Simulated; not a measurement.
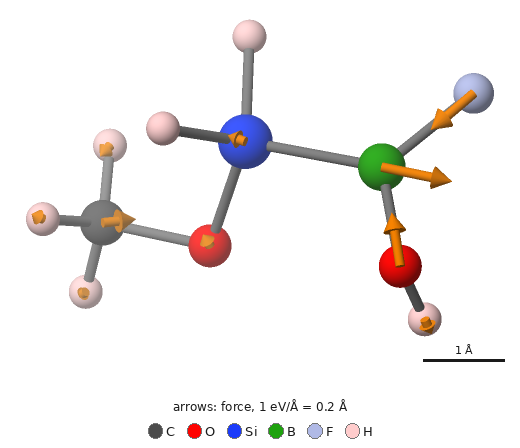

Starting geometry of CH$_{6}$BFO$_{2}$Si (coarse preliminary run) with the computed forces as orange arrows. A ball-and-stick model, seen at a tilt.

The start comes from a force field.

These are results of RKS PBE-D4/def2-SVP, not measurements.

The input:
```yaml
crystal:
  periodic: [false, false, false]
  atoms:
    - {symbol: C, position_ang: [-0.199900, -2.169900, -0.174500]}
    - {symbol: O, position_ang: [-0.556300, -0.793000, -0.504900]}
    - {symbol: Si, position_ang: [0.341500, 0.246500, 0.514000]}
    - {symbol: B, position_ang: [0.051700, 2.105000, 0.094800]}
    - {symbol: O, position_ang: [0.242500, 2.597600, -1.261500]}
    - {symbol: F, position_ang: [-0.570200, 2.983900, 1.108300]}
    - {symbol: H, position_ang: [0.852400, -2.351700, -0.368100]}
    - {symbol: H, position_ang: [-0.805100, -2.769600, -0.855000]}
    - {symbol: H, position_ang: [-0.526800, -2.352100, 0.905000]}
    - {symbol: H, position_ang: [1.812700, 0.003700, 0.344800]}
    - {symbol: H, position_ang: [0.016000, -0.007700, 1.955700]}
    - {symbol: H, position_ang: [-0.581400, 2.452200, -1.724700]}
basis:
  gaussian: {orbitals: def2-SVP}
hamiltonian: {xc: pbe, dispersion: d4}
relax: {f_tol: 0.03, max_steps: 200}
```

Run as
```bash
dft run in.yaml --threads 4 --pin off --events-out ev --progress --plain --max-ram 10444MiB
```

Question: What follows when this structure is relaxed?

Answer: It isn't relaxed: the largest force vector, on B4, is 4.52 eV/Å. The final displacements have little in common with the starting forces (cosine between the two patterns 0.18). H12 moves most after the best rigid fit: 1.37 Å. By element the largest moves are H 1.37 Å, F 1.10 Å, O 1.03 Å, Si 0.41 Å, C 0.35 Å, B 0.11 Å. Some distances before and after: B4–F6 1.479 → 1.339 Å, Si3–B4 1.927 → 2.035 Å, B4–O5 1.456 → 1.353 Å, C1–O2 1.460 → 1.416 Å. Among the angles between lasting bonds that change: O2–Si3–B4 112.2° → 95.1°, C1–O2–Si3 108.1° → 124.4°, B4–Si3–H10 106.2° → 116.9°. Among other motions, groups turn about B4–O5 by about 90°, Si3–B4 by about 60°. After 17 accepted moves (19 points after the start) the energy has fallen by 140.7 kJ/mol. Largest force component: 4 eV/Å at the start, 0.018 eV/Å at the end. The line search rejected the trial steps at points 12, 16 of the run, counted from 0.

The run behind this (12 atoms in its input) took 32 s of wall time on 4 threads of Arm Neoverse V1. The host was shared, and the program was a development build.
